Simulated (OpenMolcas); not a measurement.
**C3O2 (carbon suboxide): a chain of runs**

Wanted: a single-point energy (singlet C3O2, HF/ANO-RCC-VDZP), then the energy (singlet C3O2, CASSCF(4,4)/ANO-RCC-VDZP), then a single-point energy (singlet C3O2, CASPT2(4,4)/ANO-RCC-VDZP), then a single-point energy (doublet [C3O2]+, CASPT2(3,4)/ANO-RCC-VDZP) of C3O2. 

Program for the calculation: OpenMolcas 26.06.

### 1 The molecule

C3O2: 5 atoms, total charge 0, spin state singlet. As SMILES, `O=C=C=C=O`. The coordinates come from a PBE0-D4/def2-TZVP relaxation.

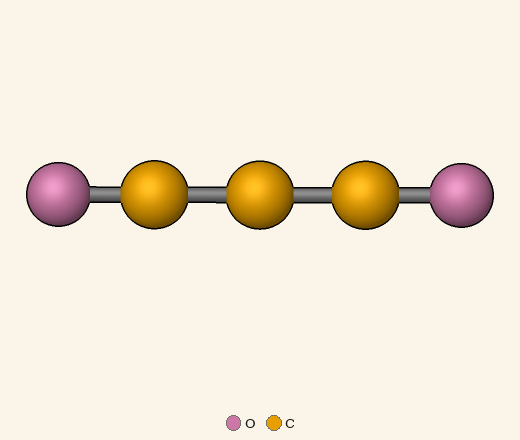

The structure, seen from a chosen angle (oxygen pink, carbon amber).

### 2 A single-point energy at HF/ANO-RCC-VDZP (DKH2) (run 1)

File step1.inp:

```
&GATEWAY
Coord
5
angstrom
O        0.309400      -2.066800       1.252900
C        0.166300      -1.090000       0.652600
C        0.008600      -0.014800      -0.008100
C       -0.146600       1.060500      -0.669200
O       -0.287900       2.037500      -1.269700
Basis = ANO-RCC-VDZP
Group = NoSym
&SEWARD
&SCF
PrOrbitals = 1 1
```

The run is started by

```
$ export MOLCAS_MEM=1860
$ pymolcas step1.inp > step1.log
```

Output:

```text
--- Start Module: gateway ---
[...]
--- Stop Module: gateway /rc=_RC_ALL_IS_WELL_ ---
--- Start Module: seward ---
[...]
      Basis functions           70
--- Stop Module: seward /rc=_RC_ALL_IS_WELL_ ---
[...]
--- Start Module: scf ---
[...]
       Convergence after  12 Iterations
[...]
::    Total SCF energy                               -263.5193599925
[...]
      Total spin, S                                     0.0000000000
[...]
      Total electronic charge=   34.000000
      Total            charge=   -0.000000
[...]
      Dipole Moment (debye):
      Origin of the operator (angstrom)=    0.0101   -0.0147   -0.0083
                   X=  4.3557E-04               Y= -8.2833E-04               Z=  1.7607E-04           Total=  9.5229E-04
      Quadrupole Moment (debye*angstrom):
[...]
--- Stop Module: scf /rc=_RC_ALL_IS_WELL_ ---
[...]
```

It took 14 s on 1 thread of Intel Xeon Platinum 8259CL at 2.50GHz (Skylake/Cascade Lake), shared host; peak memory 0.44 GiB.

### 3 The energy at CASSCF(4,4)/ANO-RCC-VDZP (DKH2) (run 2)

File step2.input:

```
&GATEWAY
  Coord
  5
  angstrom
  O        0.309400      -2.066800       1.252900
  C        0.166300      -1.090000       0.652600
  C        0.008600      -0.014800      -0.008100
  C       -0.146600       1.060500      -0.669200
  O       -0.287900       2.037500      -1.269700
  Basis
  ANO-RCC-VDZP
  Group
  NoSym

&SEWARD

&RASSCF
  FileOrb
  $CurrDir/step1.ScfOrb
  Spin
  1
  Nactel
  4 0 0
  Inactive
  15
  Ras2
  4
  OrbListing
  Nothing
  OrbAppear
  Compact
```

The run is started by

```
$ export MOLCAS_MEM=1860
$ pymolcas step2.input > step2.log
```

Output:

```text
--- Start Module: gateway ---
[...]
--- Stop Module: gateway /rc=_RC_ALL_IS_WELL_ ---
--- Start Module: seward ---
[...]
      Basis functions           70
--- Stop Module: seward /rc=_RC_ALL_IS_WELL_ ---
[...]
--- Start Module: rasscf ---
[...]
      Number of active orbitals                  4
[...]
      Spin quantum number                      0.0
[...]
      Active orbitals                            4
[...]
      Number of CSFs                            20
[...]
      Number of root(s) required                 1
[...]
      Convergence after 12 iterations
[...]
      printout of CI-coefficients larger than  0.05 for root  1
      energy=    -263.559023
      conf/sym  1111     Coeff  Weight
             1  2200  -0.97743 0.95536
             6  2020   0.10539 0.01111
            10  udud  -0.09469 0.00897
            14  0202   0.10539 0.01111
            15  uudd  -0.11162 0.01246
      Natural orbitals and occupation numbers for root  1
      sym 1:   1.954594   1.954594   0.045406   0.045406
      ************************************************************************************************************************
      *                                                    Final results                                                     *
[...]
::    RASSCF root number  1 Total energy:   -263.55902345
[...]
      Total electronic charge=   34.000000
      Total            charge=   -0.000000
[...]
      Dipole Moment (debye):
      Origin of the operator (angstrom)=    0.0101   -0.0147   -0.0083
                   X= -2.2944E-04               Y= -1.8570E-03               Z=  9.1835E-04           Total=  2.0843E-03
      Quadrupole Moment (debye*angstrom):
[...]
--- Stop Module: rasscf /rc=_RC_ALL_IS_WELL_ ---
[...]
```

Wall time 14 s (1 thread of Intel Xeon Platinum 8259CL at 2.50GHz (Skylake/Cascade Lake), shared host); peak memory 0.44 GiB.

Run 3 isn't shown in full; the table further down has it.

### 4 The doublet cation: the energy at CASPT2(3,4)/ANO-RCC-VDZP (DKH2, ipea shift 0.25 Eh, pt2 variant SS) (run 4)

File step4.input:

```
&GATEWAY
  Coord
  5
  angstrom
  O        0.309400      -2.066800       1.252900
  C        0.166300      -1.090000       0.652600
  C        0.008600      -0.014800      -0.008100
  C       -0.146600       1.060500      -0.669200
  O       -0.287900       2.037500      -1.269700
  Basis=ANO-RCC-VDZP
  Group=NoSym

&SEWARD

&RASSCF
  FileOrb=$CurrDir/step2.RasOrb
  Spin=2
  Nactel=3 0 0
  Inactive=15
  Ras2=4
  OrbListing=Nothing
  OrbAppear=Compact

&CASPT2
  Imaginary=0.2
```

The run is started by

```
$ export MOLCAS_MEM=1860
$ pymolcas step4.input > step4.log
```

Output:

```text
--- Start Module: gateway ---
[...]
--- Stop Module: gateway /rc=_RC_ALL_IS_WELL_ ---
[...]
      Basis functions           70
[...]
--- Start Module: rasscf ---
[...]
      Number of active orbitals                  4
[...]
      Spin quantum number                      0.5
[...]
      Active orbitals                            4
[...]
      Number of CSFs                            20
[...]
      Number of root(s) required                 1
[...]
      Convergence after 71 iterations
[...]
      printout of CI-coefficients larger than  0.05 for root  1
      energy=    -263.188991
      conf/sym  1111     Coeff  Weight
             1  2u00  -0.97595 0.95247
             5  udu0   0.11704 0.01370
             7  02u0   0.07699 0.00593
             9  uud0   0.06692 0.00448
            15  0u20  -0.14270 0.02036
      Natural orbitals and occupation numbers for root  1
      sym 1:   1.925721   1.004193   0.068290   0.001796
      ************************************************************************************************************************
      *                                                    Final results                                                     *
[...]
::    RASSCF root number  1 Total energy:   -263.18899077
[...]
      Total electronic charge=   33.000000
      Total            charge=    1.000000
[...]
      Dipole Moment (debye):
      Origin of the operator (angstrom)=    0.0101   -0.0147   -0.0083
                   X= -7.9456E-02               Y=  5.4163E-01               Z= -3.3266E-01           Total=  6.4057E-01
      Center of Charge (angstrom)
[...]
--- Stop Module: rasscf /rc=_RC_ALL_IS_WELL_ ---
[...]
--- Start Module: caspt2 ---
[...]
      E2 (Variational):          -0.6809133900
      Total energy:            -263.8699041559
[...]
      Reference weight:           0.80983
[...]
::    CASPT2 Root  1     Total energy:   -263.86990416
[...]
--- Stop Module: caspt2 /rc=_RC_ALL_IS_WELL_ ---
[...]
```

It took 26 s on 1 thread of Intel Xeon Platinum 8259CL at 2.50GHz (Skylake/Cascade Lake), shared host; peak memory 0.44 GiB.

### 5 All runs side by side

```tsv
run	level	active rule	inactive	partner	energy (Eh)	dipole moment (D) of the reference	wall time
1	HF/ANO-RCC-VDZP (DKH2)	–	–	base	-263.519360	0.00	14 s
2	CASSCF(4,4)/ANO-RCC-VDZP (DKH2)	frontier window	15	base	-263.559023	0.00	14 s
3	CASPT2(4,4)/ANO-RCC-VDZP (DKH2, ipea shift 0.25 Eh, pt2 variant SS)	frontier window	15	base	-264.265886	0.00	14 s
4	CASPT2(3,4)/ANO-RCC-VDZP (DKH2, ipea shift 0.25 Eh, pt2 variant SS)	frontier window	15	cation	–	–	26 s
```

### 6 What came out

| quantity | value |
| --- | --- |
| run 3, CASPT2(4,4)/ANO-RCC-VDZP: total energy | -264.26589 Eh |
| run 3, CASPT2(4,4)/ANO-RCC-VDZP: dipole moment (CASSCF density) | 0.00 D |

What this shows: Below the HF energy at the same shape and in the same basis (ANO-RCC-VDZP): CASSCF(4,4) -39.7 mEh; CASPT2(4,4) -746.5 mEh. Active-space methods hold only the correlation inside their space unless a perturbation or CI step follows. All runs together took 68 s, the longest 26 s. 1 of the 4 runs ended normally but are set aside, since settings or state are in doubt.
